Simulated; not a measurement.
# GaAs/InP: band offsets and transmission through a thin layer, part 3 of 5

Is the second crystal in GaAs/InP a barrier for electrons, for holes, or both? The lead is GaAs zinc blende(111) and the layer set into it InP zinc blende(111), on a common net of side 4.214 Å (+3.6 % and +0.0 % against typed lattice constants near PBE's). Layer spacings come from each crystal relaxed along the normal on that net, and the joins take bond lengths estimated from both crystals. The first steps treat the bulk crystals alone. r2SCAN has lattice constants of its own, so the true strain differs.

r2SCAN DFT, plane waves, PAW files (the session's first sound run).

So far. Step 3 (Band edges, strain -0.0001, crystal InP zinc …): The searched edges give 0.892 eV, as on the mesh. Step 5 (Band edges, strain 0.0364, crystal GaAs zinc …): The searched edges give 0.260 eV, under the 0.399 eV of the mesh, which misses an edge.

### 6. Transmission through the layer, stack GaAs 10 / InP 2, barrier thickness 3.5 Å

This step: r2SCAN DFT, plane waves, PAW files; ballistic transmission by layer matching, the first crystal as both leads.

System of this step: GaAs (10) / InP (2). The cell holds 12 atoms: 5 As, 5 Ga, 1 P and 1 In. Its edges and angles: a = 4.214 Å, b = 4.214 Å, c = 19.413 Å, α = 90.0°, β = 90.0°, γ = 120.0°. Regions: 0: GaAs, 10 atoms (5 As and 5 Ga); 1: InP, 2 atoms (1 P and 1 In). The structure's axis is c.

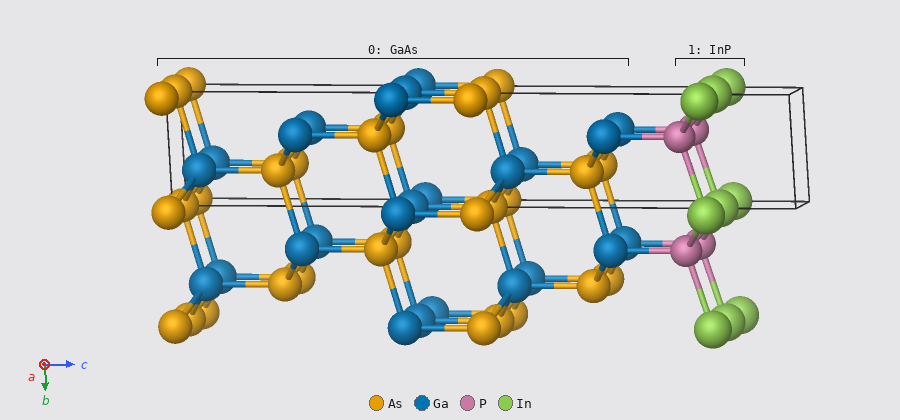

The cell of this step (arsenic orange, gallium blue, phosphorus pink, indium green). Bonds to atoms that aren't drawn are left out. 2×2×1 cells are drawn. Some periodic images of atoms are drawn too.

The layer is set into the first crystal, whose middle serves as both leads. T(E) is solved over a window about the lead's gap, at the wavevectors (0, 0) and (-0.0469, 0.0234).

File input.yaml:

```yaml
crystal:
  lattice:
    - [4.214, 0.0, 0.0]
    - [-2.107, 3.6494310515, 0.0]
    - [0.0, 0.0, 19.4129969554]
  atoms:
    - { symbol: As, position: [0.0, 0.0, 0.0] }
    - { symbol: Ga, position: [0.3333333333, 0.6666666667, 0.0384816489] }
    - { symbol: As, position: [0.3333333333, 0.6666666667, 0.1650508297] }
    - { symbol: Ga, position: [0.6666666667, 0.3333333333, 0.2035324786] }
    - { symbol: As, position: [0.6666666667, 0.3333333333, 0.3301016595] }
    - { symbol: Ga, position: [0.0, 0.0, 0.3685833083] }
    - { symbol: As, position: [0.0, 0.0, 0.4951524892] }
    - { symbol: Ga, position: [0.3333333333, 0.6666666667, 0.5336341381] }
    - { symbol: As, position: [0.3333333333, 0.6666666667, 0.660203319] }
    - { symbol: Ga, position: [0.6666666667, 0.3333333333, 0.6986849678] }
    - { symbol: P, position: [0.6666666667, 0.3333333333, 0.8196860606] }
    - { symbol: In, position: [0.0, 0.0, 0.8625151051] }
kpoints:
  mp_grid: { grid: [8, 8, 1] }
scf:
  occupations: { method: fermi_dirac, width: 0.02585 }
  max_iter: 120
hamiltonian:
  xc: r2scan
output:
  eigenvalues: true
  transmission:
    leads: [[4, 6]]
    kpoints: [[0.0, 0.0], [-0.0469, 0.0234]]
    e_range: [-1.63, 2.17]
    de: 0.05
  write_potential: true
  write_density: true
  volumetric_format: npy
```

On the command line:

```bash
$ dft run input.yaml --threads 4 --pin off --max-ram 10240MiB --backend cpu --events-out ev --progress --plain --runs-dir out
```

Numbers of over 12 decimals in the logs are rounded to 6 here.

Output:

```text
[...]
Crystal: 12 atoms, lattice volume = 298.547 Å³
Basis set: ecut = 500 eV, 7649 PW (Γ), exchange–correlation on 128×128×576 points (64 copies of the dense FFT grid, shifted against one another)
Bands: 95, of which v1, the nominal top of the filled ones, is band 79 counted from 1 (78 counted from 0)
Symmetry: 6 space group operations
[...]
k-points: 10 of 64 (time reversal used)
[...]
SCF iter   1: F=—  HF=-49649.947795 eV  |F-HF|=—  |Δ(HF+E_count)|=         —  Δρ=7.63e-3  dr2=7.63e-2  dr2_τ=2.57e-2  ethr=1.77e-3  ⟨swp⟩=6.4  Hψ=3692  notcnv=0  defer=4
[...]
SCF iter   9: F=-49649.976603 eV  HF=-49649.976603 eV  |F-HF|=2.39e-8  |Δ(HF+E_count)|=   9.02e-8  Δρ=2.12e-6  dr2=3.27e-8  dr2_τ=2.37e-10  ethr=6.33e-11  ⟨swp⟩=9.4  Hψ=4019  notcnv=0
SCF 1 converged in 9 iterations: F = -49649.976603 eV  dr2 = 3.27e-8
[...]
transmission: 13 of 54 steps passed
transmission: 21 of 54 steps passed
[...]
transmission: 54 of 54 steps passed
SCF converged after 9 iterations
Free energy (F): -49649.976603 eV
[...]
Internal energy: -49649.976597 eV  (E = F + TS)
E sigma→0 (E₀):  -49649.976600 eV
Entropy (-TS):   -0.000006 eV (-0.000 meV/atom)
Fermi energy:    6.977321 eV
[...]
--- Band table (eV; the first three rows and the last of 10) ---
  k-point 0: bands = [... 75 lower, 6.2835, 6.6325, 6.6325, 6.7719, 7.1798, 7.3249, 7.5230, 7.7708, ... 12 higher]
  k-point 1: bands = [... 75 lower, 5.9722, 6.3361, 6.4026, 6.6695, 8.3186, 8.4276, 8.5017, 8.6229, ... 12 higher]
  k-point 2: bands = [... 75 lower, 5.6445, 5.8208, 6.0129, 6.1380, 8.7124, 8.8686, 8.9448, 9.0677, ... 12 higher]
  k-point 9: bands = [... 75 lower, 4.8480, 5.1166, 5.2210, 5.3205, 9.3702, 9.7610, 9.8655, 10.2532, ... 12 higher]
--- Transmission ---
  basis      : 163 plane waves across, 27 finite elements along
  points     : 2, as listed
  energies   : 77 from -1.630000 to 2.170000 eV about the Fermi level, 0.050000 eV apart; the leads are filled to 0.000000 eV, and channels, transmission and decay are at 0.020000 eV
  crystal 0  : As1Ga1, at the sites [4, 6], period 3.2041 Å, over 16.02 Å; its Hamiltonian steps by up to 15.6 meV
    offset         : up to 0.0000 Å between an atom of the period and one for which it stands
    channels       : 0.000000e0 a spin
    conductance    : none, the energies end too early or step too widely for 300 K: set another output.transmission.e_range or a lower de, or, where they end at an eighth of basis.ecutwfc, a higher one
    slowest decay  : 0.0294 /Å at (0.0000, 0.0000)
  junction   : crystal 0 to crystal 0, 8.01 to 24.22 Å
    transmission   : 0.000000e0 a spin
[...]
```

Wall time 28 s (4 threads of Arm Neoverse V2, shared host); peak memory 1.6 GiB; 1.8 min of CPU time.

This step gave:

* free energy: -49649.9766 eV
* Fermi energy: 6.977 eV
* potential step in the lower lead: 15.6 meV
* slowest decay in the lead, at its filling level: 0.0294 Å⁻¹

One spin. The transmission, mean over the listed wavevectors by energy, zero at the Fermi level:

```
energy (eV)  transmission, mean over the listed wavevectors
     -1.580                                            1.25
     -1.380                                            2.07
     -1.180                                            2.27
     -0.980                                            2.39
     -0.880                                            2.44
     -0.780                                            2.09
     -0.580                                            2.24
     -0.380                                            2.09
     -0.180                                           0.901
      0.020                                               0
      0.220                                               0
      0.420                                           0.490
      0.620                                            1.01
      0.670                                            1.02
      0.820                                            1.00
      1.020                                           0.835
      1.220                                           0.123
      1.420                                               0
      1.620                                               0
      1.820                                               0
      2.020                                               0
```

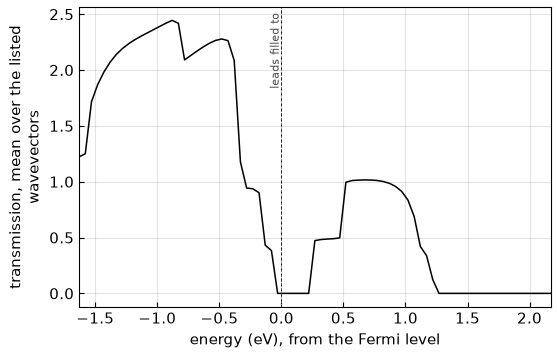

Transmission, mean over the listed wavevectors against energy.

Lower lead, k parallel (0, 0); values up to 1.5 1/Å, a degenerate pair printed once or twice; energies at which all values exceed this have no row. The Im kz of the slowest decaying states by energy, zero at the Fermi level:

```
energy (eV)  decay 1 (Å⁻¹)  decay 2 (Å⁻¹)  decay 3 (Å⁻¹)  decay 4 (Å⁻¹)
     -1.480          0.817           1.11           1.31              -
     -0.980          0.686           1.08           1.28              -
     -0.480          0.532           1.04           1.25              -
      0.020         0.0294          0.239          0.315          0.997
      0.520          0.327          0.953           1.18              -
      1.020          0.361          0.904           1.14              -
      1.520          0.174          0.367          0.850           1.10
      2.020          0.225          0.351          0.791           1.06
```

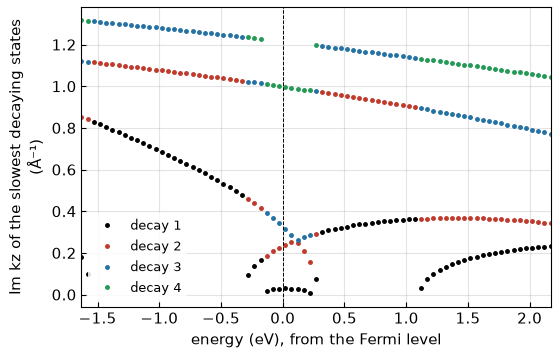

Im kz of the slowest decaying states, plotted against energy.

Lower lead, k parallel (0, 0). Re kz of states that move upwards against energy, zero at the Fermi level:

```
energy (eV)  channel 1 (Å⁻¹)  channel 2 (Å⁻¹)  channel 3 (Å⁻¹)
     -1.580           -0.206                -                -
     -1.380           -0.692           -0.692           -0.181
     -1.180           -0.555           -0.555           -0.157
     -0.980           -0.445           -0.445           -0.132
     -0.780           -0.345           -0.345           -0.106
     -0.580           -0.241           -0.241          -0.0787
     -0.380           -0.103           -0.103          -0.0494
     -0.180         -0.00624                -                -
      0.020                -                -                -
      0.220                -                -                -
      0.420           -0.752           0.0543                -
      0.620           -0.615           0.0941                -
      0.820           -0.507            0.140                -
      1.020           -0.395            0.205                -
      1.220                -                -                -
```

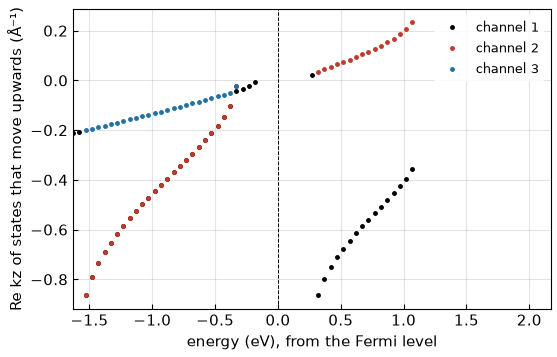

Re kz of states that move upwards, plotted against energy.

Lower lead, k parallel (-0.0469, 0.0234); values up to 1.5 1/Å, a degenerate pair printed once or twice; energies at which all values exceed this have no row. Im kz of the slowest decaying states against energy, zero at the Fermi level:

```
energy (eV)  decay 1 (Å⁻¹)  decay 2 (Å⁻¹)  decay 3 (Å⁻¹)  decay 4 (Å⁻¹)
     -1.480          0.865           1.12           1.12           1.31
     -0.980          0.741           1.08           1.08           1.29
     -0.480          0.116          0.597           1.04           1.04
      0.020         0.0328          0.244          0.244          0.410
      0.520          0.322          0.322          0.955          0.955
      1.020          0.354          0.354          0.905          0.905
      1.520          0.155          0.155          0.360          0.360
      2.020          0.218          0.218          0.347          0.347
```

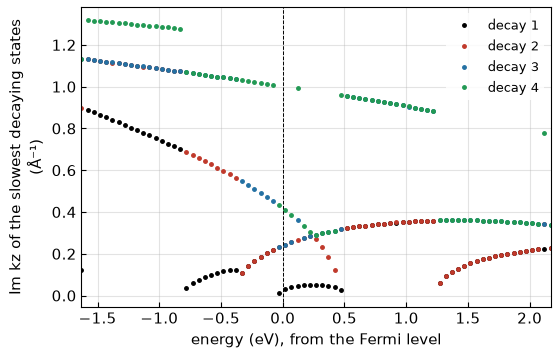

Im kz of the slowest decaying states, plotted against energy.

Lower lead, k parallel (-0.0469, 0.0234). Table of Re kz of states that move upwards by energy, zero at the Fermi level:

```
energy (eV)  channel 1 (Å⁻¹)  channel 2 (Å⁻¹)  channel 3 (Å⁻¹)
     -1.580           -0.948           -0.696           -0.187
     -1.380           -0.709           -0.550           -0.157
     -1.180           -0.585           -0.442           -0.124
     -0.980           -0.482           -0.350          -0.0821
     -0.780           -0.385           -0.265                -
     -0.580           -0.284           -0.182                -
     -0.380           -0.161          -0.0603                -
     -0.180          -0.0693                -                -
      0.020                -                -                -
      0.220                -                -                -
      0.420                -                -                -
      0.620           -0.724           0.0517                -
      0.820           -0.591            0.104                -
      1.020           -0.479            0.160                -
      1.220           -0.334            0.263                -
      1.420                -                -                -
```

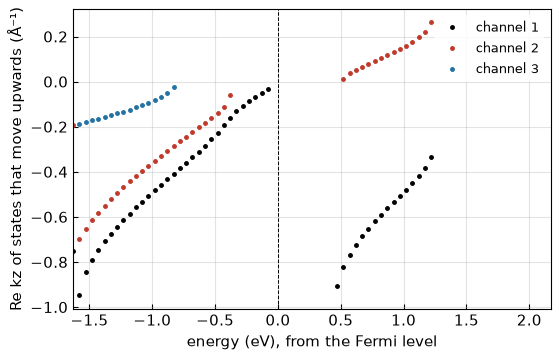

Re kz of states that move upwards against energy.

At the listed wavevectors the lead's channels close after -0.08 eV and open again at +0.27 eV (grid energies). At +0.47 eV, 0.2 eV over the upper of these grid energies, the mean transmission is 0.50, and at -0.28 eV it is 0.94. In the worse lead the potential repeats within 16 meV, which the program lets pass.

### 7. Transmission through the layer, stack GaAs 10 / InP 4, barrier thickness 6.89 Å

System of this step: GaAs (10) / InP (4). The cell holds 14 atoms: 5 As, 5 Ga, 2 P and 2 In. Its edges and angles: a = 4.214 Å, b = 4.214 Å, c = 22.935 Å, α = 95.3°, β = 84.7°, γ = 120.0°. Regions: 0: GaAs, 10 atoms (5 As and 5 Ga); 1: InP, 4 atoms (2 P and 2 In). The structure's axis is c.

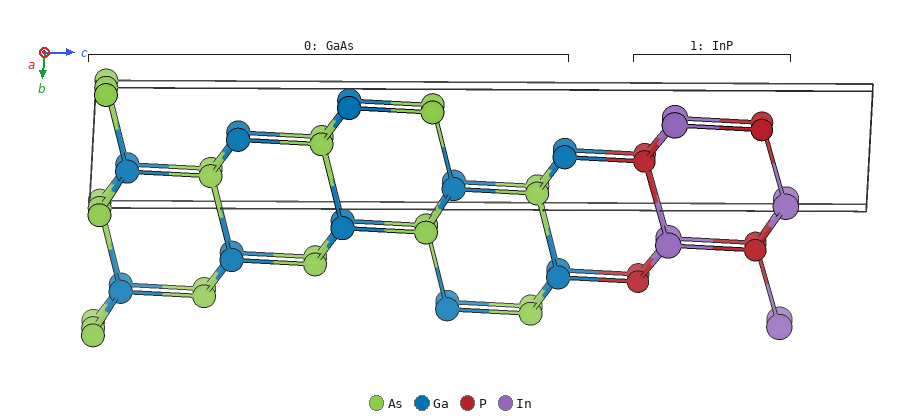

The cell of this step (arsenic green, gallium blue, phosphorus red, indium purple). Bonds to atoms that aren't drawn are left out. 2×2×1 cells are drawn. Some periodic images of atoms are drawn too.

A thicker layer on the same net, with the same lead.

File input.yaml:

```yaml
crystal:
  lattice:
    - [4.214, 0.0, 0.0]
    - [-2.107, 3.6494310515, 0.0]
    - [2.107, -1.2164770172, 22.8053376345]
  atoms:
    - { symbol: As, position: [0.0, 0.0, 0.0] }
    - { symbol: Ga, position: [0.3224141917, 0.6775858083, 0.0327574248] }
    - { symbol: As, position: [0.2865002731, 0.7134997269, 0.1404991808] }
    - { symbol: Ga, position: [0.6089144648, 0.3910855352, 0.1732566056] }
    - { symbol: As, position: [0.5730005461, 0.4269994539, 0.2809983616] }
    - { symbol: Ga, position: [-0.1045852621, 0.1045852621, 0.3137557864] }
    - { symbol: As, position: [-0.1404991808, 0.1404991808, 0.4214975424] }
    - { symbol: Ga, position: [0.181915011, 0.818084989, 0.4542549671] }
    - { symbol: As, position: [0.1460010923, 0.8539989077, 0.5619967232] }
    - { symbol: Ga, position: [0.468415284, 0.531584716, 0.5947541479] }
    - { symbol: P, position: [0.4340813066, 0.5659186934, 0.6977560803] }
    - { symbol: In, position: [-0.2447380723, 0.2447380723, 0.7342142168] }
    - { symbol: P, position: [-0.2821693761, 0.2821693761, 0.8465081284] }
    - { symbol: In, position: [0.0390112451, 0.9609887549, 0.8829662648] }
kpoints:
  mp_grid: { grid: [8, 8, 1] }
scf:
  occupations: { method: fermi_dirac, width: 0.02585 }
  max_iter: 120
hamiltonian:
  xc: r2scan
output:
  eigenvalues: true
  transmission:
    leads: [[4, 6]]
    kpoints: [[0.0, 0.0], [-0.0469, 0.0234]]
    e_range: [-1.63, 2.17]
    de: 0.05
  write_potential: true
  write_density: true
  volumetric_format: npy
  elf: true
```

Output:

```text
Warning: crystal.symmetry: narrowed to the stabiliser of the k-point mesh — unitary ops 6 → 2; excluded 4 operations that carry a point of the 8×8×1 mesh (shift [0, 0, 0]) off the mesh (the run samples exactly the mesh kpoints.mp_grid names, as under crystal.symmetry.detect: false, and its converged state has the mesh's symmetry, not the crystal's; ε∞, the Born charges and the force constants of a linear response (`dielectric:` by the response, `phonons.method: dfpt`) are averaged over those of the crystal's operations that the state keeps within a tolerance, where `mesh_tensors`, `unaveraged_element` or `gamma_mean_max_change_ev_ang2` stands beside them; [rest of the remark cut]
[...]
Crystal: 14 atoms, lattice volume = 350.717 Å³
Basis set: ecut = 500 eV, 8969 PW (Γ), exchange–correlation on 128×128×720 points (64 copies of the dense FFT grid, shifted against one another)
Bands: 106, of which v1, the nominal top of the filled ones, is band 88 counted from 1 (87 counted from 0)
Symmetry: 2 space group operations
k-points: 21 of 64 (time reversal used)
[...]
SCF iter   1: F=—  HF=-56021.675348 eV  |F-HF|=—  |Δ(HF+E_count)|=         —  Δρ=7.51e-3  dr2=9.89e-2  dr2_τ=3.56e-2  ethr=1.77e-3  ⟨swp⟩=6.5  Hψ=8597  notcnv=0  defer=20
[...]
SCF iter   9: F=-56021.709554 eV  HF=-56021.709554 eV  |F-HF|=4.70e-8  |Δ(HF+E_count)|=   9.49e-8  Δρ=2.37e-6  dr2=6.31e-8  dr2_τ=5.14e-10  ethr=5.68e-11  ⟨swp⟩=10.4  Hψ=8962  notcnv=0
SCF 1 converged in 9 iterations: F = -56021.709554 eV  dr2 = 6.31e-8
[...]
transmission: 9 of 64 steps passed
transmission: 13 of 64 steps passed
[...]
transmission: 64 of 64 steps passed
SCF converged after 9 iterations
Free energy (F): -56021.709554 eV
[...]
Internal energy: -56021.709546 eV  (E = F + TS)
E sigma→0 (E₀):  -56021.709550 eV
Entropy (-TS):   -0.000008 eV (-0.001 meV/atom)
Fermi energy:    6.959874 eV
[...]
--- Band table (eV; the first three rows and the last of 21) ---
  k-point 0: bands = [... 84 lower, 6.3324, 6.5953, 6.5953, 6.7663, 7.1523, 7.2984, 7.4724, 7.7805, ... 14 higher]
  k-point 1: bands = [... 84 lower, 6.0583, 6.3114, 6.4098, 6.6482, 8.2933, 8.3746, 8.4528, 8.5964, ... 14 higher]
  k-point 2: bands = [... 84 lower, 5.7119, 5.8379, 6.0737, 6.1113, 8.6378, 8.8129, 8.9004, 9.0022, ... 14 higher]
  k-point 20: bands = [... 84 lower, 5.3105, 5.5014, 5.5223, 5.6087, 8.3494, 8.4708, 8.5305, 8.6611, ... 14 higher]
--- Transmission ---
  basis      : 163 plane waves across, 32 finite elements along
  points     : 2, as listed
[...]
channels       : 0.000000e0 a spin
[...]
slowest decay  : 0.0295 /Å at (0.0000, 0.0000)
  junction   : crystal 0 to crystal 0, 8.01 to 27.61 Å
    transmission   : 0.000000e0 a spin
[...]
```

The job ended after 60 s (4 threads; peak memory 2.2 GiB; 3.9 min of CPU time).

This step gave:

| Item | Value |
| --- | --- |
| free energy | -56021.7096 eV |
| Fermi energy | 6.960 eV |
| potential step in the lower lead | 30.2 meV |

One spin. Table of transmission, mean over the listed wavevectors by energy, zero at the Fermi level:

```
energy (eV)  transmission, mean over the listed wavevectors
    -1.4800                                            1.17
    -1.2300                                            2.27
    -1.0300                                            2.78
    -0.9800                                            2.74
    -0.7300                                            1.98
    -0.4800                                            1.82
    -0.2300                                           0.789
     0.0200                                               0
     0.2700                                           0.376
     0.5200                                           0.800
     0.7700                                           0.676
     1.0200                                           0.391
     1.2700                                               0
     1.5200                                               0
     1.7700                                               0
     2.0200                                               0
```

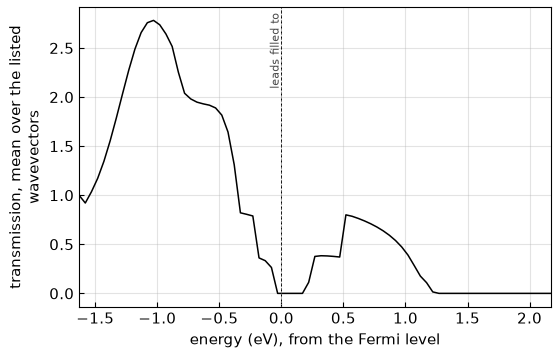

Transmission, mean over the listed wavevectors against energy.

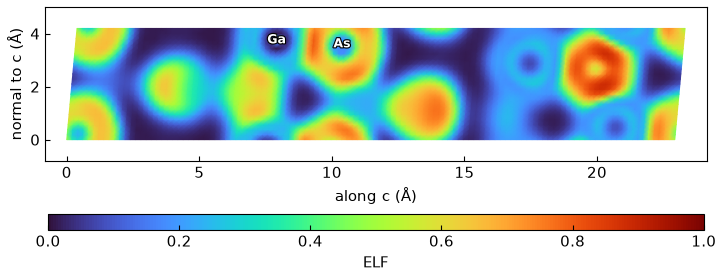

ELF in the ca plane at fractional y = 0.105, with atoms of Ga and As within 0.2 Å of it. It is the smooth field of the valence electrons, not physical close to the nuclei.

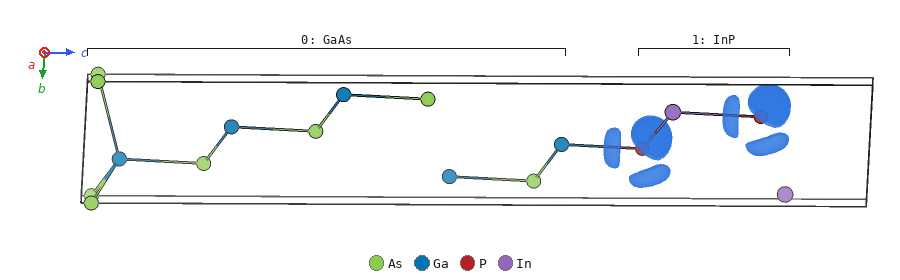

Surface of ELF = 0.82. Bonds to atoms that aren't drawn are left out.

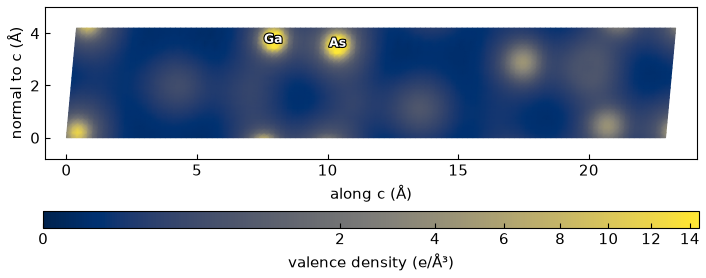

Valence density in the ca plane at fractional y = 0.105, with atoms of Ga and As within 0.2 Å of it. It is the smooth field of the valence electrons, not physical close to the nuclei. The colour scale is stretched toward low values.

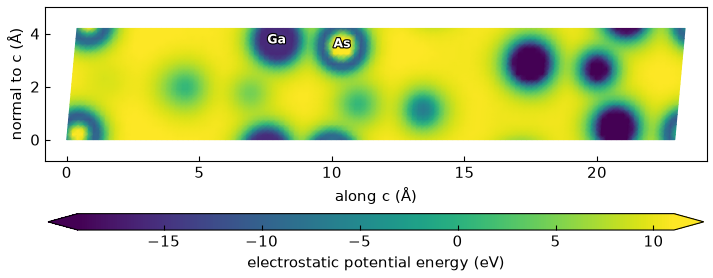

Electrostatic potential energy in the ca plane at fractional y = 0.105, with atoms of Ga and As within 0.2 Å of it. With pseudopotentials it is smooth inside the atoms' cores, unlike the true potential.

At the listed wavevectors the lead's channels close after -0.08 eV and open again at +0.22 eV (grid energies). At +0.42 eV, 0.2 eV over the upper of these grid energies, the mean transmission is 0.38, and at -0.28 eV it is 0.81. In the worse lead the potential repeats within 30 meV, which the program flags as too much for a lead, so a field runs through the lead, as a polar stacking gives, or the lead is short.

(Part 3 of 5 ends here.)

[Logs are printed without paths, hosts, clocks, repeated set-up lines and the standing remarks that a program may print on its own settings, such as how far it seeks lower states.]

[Hosts, paths, dates, database ids (printed as entryN), source tags and the programs' standing remarks are cut or masked in the printed files.]
